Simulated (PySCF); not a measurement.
Atomic calculation for Bi

System: Bi, configuration 1s2 2s2 2p6 3s2 3p6 3d10 4s2 4p6 4d10 4f14 5s2 5p6 5d10 6s2 6p3, multiplicity 4.
Method: unrestricted HF, cc-pVDZ-PP with ECP60, scalar-relativistic core potential (PySCF).

The input:
```python
from pyscf import gto, scf, dft, mp, cc
import basis_set_exchange as bse
txt = bse.get_basis("cc-pVDZ-PP", elements=["Bi"], fmt="nwchem", header=False)
cut = txt.index("\nECP")
mol = gto.M(atom="Bi 0 0 0", charge=0, spin=3, symmetry="D2h",
            basis=gto.basis.parse(txt[:cut]),
            ecp={"Bi": gto.basis.parse_ecp(txt[cut:])})
mf = scf.UHF(mol)
mf.irrep_nelec = {'Ag': (4, 4), 'B1g': (1, 1), 'B2g': (1, 1), 'B3g': (1, 1), 'B1u': (2, 1), 'B2u': (2, 1), 'B3u': (2, 1)}
mf.kernel()
```

The script is an equivalent of what the driver set up; the driver computed the properties (radii, ⟨L²⟩, response) afterwards. It also set what the script leaves out: max_cycle = 50, level_shift = 0.1, guess = 1e. It held the occupations shell by shell, which the script's counts by irreducible representation don't always enforce.

Launched within a batch (the task file carries these settings):
```bash
OMP_NUM_THREADS=1 python <driver script> TASK.json OUT
```

The program's output (extracts):
```
damping factor = 0
level_shift factor = 0.1
DIIS = <class 'pyscf.scf.diis.CDIIS'>
diis_start_cycle = 1
diis_space = 10
diis_damp = 0
SCF conv_tol = 1e-09
SCF conv_tol_grad = None
number electrons alpha = 13  beta = 10
irrep_nelec {'Ag': (4, 4), 'B1g': (1, 1), 'B2g': (1, 1), 'B3g': (1, 1), 'B1u': (2, 1), 'B2u': (2, 1), 'B3u': (2, 1)}
alpha HOMO (B2u) = -0.00300157342183471  LUMO (B1u) = 0.526698933876737
  HOMO = -0.00300157342183  LUMO = 0.263615773459  gap/eV = 7.25503
cycle= 1 E= -213.539686259447  delta_E= -2.36  |g|= 0.315  |ddm|= 14.2
alpha HOMO (B3u) = -0.308849549543477  LUMO (Ag) = 0.471860543090344
  HOMO = -0.308849549543  LUMO = 0.157847209055  gap/eV = 12.69947
cycle= 2 E= -213.585045442785  delta_E= -0.0454  |g|= 0.0634  |ddm|= 0.816
alpha HOMO (B3u) = -0.306770664635167  LUMO (Ag) = 0.475158230038815
  HOMO = -0.306770664635  LUMO = 0.155130059188  gap/eV = 12.56896
cycle= 3 E= -213.590062970089  delta_E= -0.00502  |g|= 0.0256  |ddm|= 0.432
alpha HOMO (B2u) = -0.318804036523844  LUMO (Ag) = 0.461666937041206
  HOMO = -0.318804036524  LUMO = 0.142301083326  gap/eV = 12.54731
cycle= 4 E= -213.590923979943  delta_E= -0.000861  |g|= 0.00544  |ddm|= 0.177
alpha HOMO (B1u) = -0.318089125392716  LUMO (Ag) = 0.461441826846256
  HOMO = -0.318089125393  LUMO = 0.142510218901  gap/eV = 12.53355
cycle= 5 E= -213.590971487665  delta_E= -4.75e-05  |g|= 0.00123  |ddm|= 0.0456
alpha HOMO (B1u) = -0.318103192988801  LUMO (Ag) = 0.461221653804604
  HOMO = -0.318103192989  LUMO = 0.142479479623  gap/eV = 12.53309
cycle= 6 E= -213.590974091083  delta_E= -2.6e-06  |g|= 0.00016  |ddm|= 0.0115
alpha HOMO (B1u) = -0.318105536154878  LUMO (Ag) = 0.461200858950698
  HOMO = -0.318105536155  LUMO = 0.142478010211  gap/eV = 12.53312
cycle= 7 E= -213.590974135823  delta_E= -4.47e-08  |g|= 2.33e-05  |ddm|= 0.00154
alpha HOMO (B2u) = -0.318108056146589  LUMO (Ag) = 0.461195262070363
  HOMO = -0.318108056147  LUMO = 0.142474982874  gap/eV = 12.53310
cycle= 8 E= -213.590974136662  delta_E= -8.39e-10  |g|= 2.62e-06  |ddm|= 0.000211
converged SCF energy = -213.590974136662  <S^2> = 3.7566162  2S+1 = 4.0033067
```

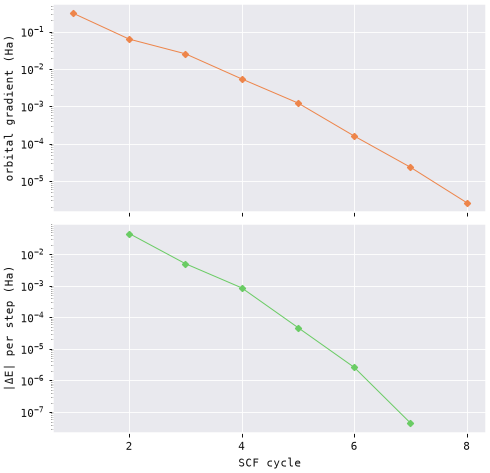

Figure 1. Convergence: orbital gradient and change of the energy from step to step (the smallest changes aren't drawn) against the SCF cycle. The residual falls at every step. It goes from 0.32 to 2.6×10⁻⁶ in 8 steps.

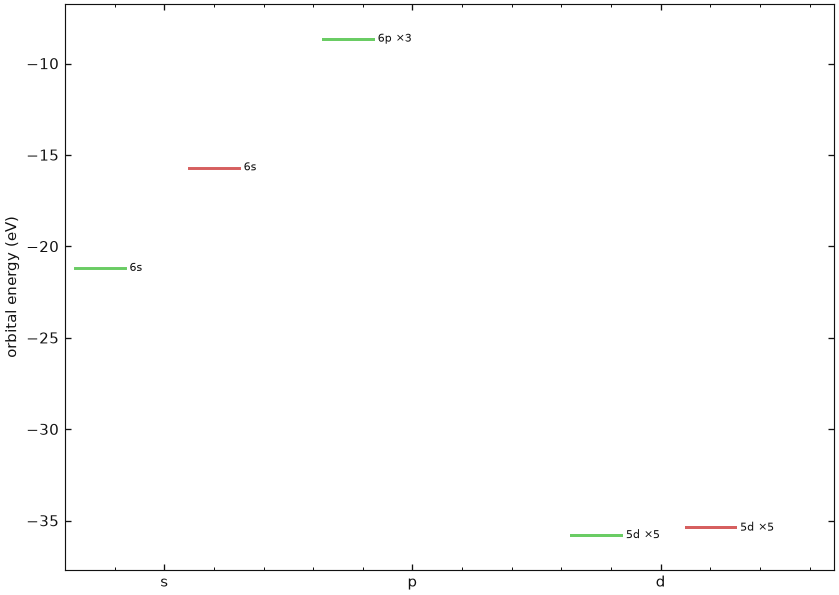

Figure 2. Orbital energies of the mean field, from the top down to −35.8 eV, by angular momentum, α spin at the left of each column and β at the right; ×n counts the orbitals under one label. The highest filled orbital is 6p α at −8.66 eV, the lowest empty one p β at 3.88 eV.

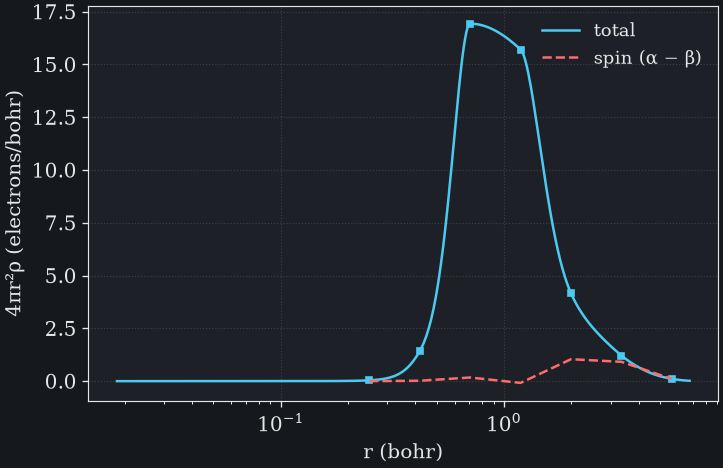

Figure 3. Spherically averaged radial density 4πr²ρ of the mean field (valence electrons alone, under a core potential) and its spin part; markers are the stored points, which are sparse, and the line is a monotone interpolation between them. The largest stored value is 16.9 electrons/bohr at r = 0.70 bohr. Root-mean-square radii of the shells: 5s 0.899, 5p 1.02, 5d 1.32, 6s 2.39, 6p 3.20 bohr.

Key numbers:

| quantity | value |
| --- | --- |
| outcome | converged |
| total energy (valence electrons, under a core potential) | −213.590974 hartree |
| ⟨S²⟩ | 3.757 |
| SCF iterations | 8 |
| hardware | 1 thread of Arm Neoverse V2, 23 GiB of memory available, shared host |

Remarks:

Caveats: level shift left on, which raises the virtual orbital energies.

The PySCF run behind this took 0.07 s (wall time) on one thread of Arm Neoverse V2. The machine was shared with other jobs, which can slow a run. Work shared with other runs, such as the integrals, isn't counted.
